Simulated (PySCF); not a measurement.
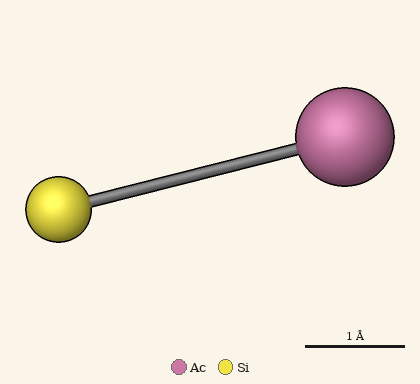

A diatomic species, drawn at its SCS-MP2/ANO-RCC-VDZP (ROHF) bond length. The species is neutral and a spin quartet. Singly occupied orbitals: π↑↑ σ↑. Program: PySCF 2.14.0; spin-free X2C-1e, Gaussian nucleus.

Give the equilibrium distance, the harmonic wavenumber and the dissociation energy to ground-configuration atoms with SCS-MP2/ANO-RCC-VDZP (ROHF); r2SCAN/ANO-RCC-VDZP (UKS).

The species is AcSi.

```
                      level  r_e (Å)  ω_e (cm⁻¹)  D_e (eV)
SCS-MP2/ANO-RCC-VDZP (ROHF)    2.993         248      2.21
  r2SCAN/ANO-RCC-VDZP (UKS)    2.923         261      3.03
```
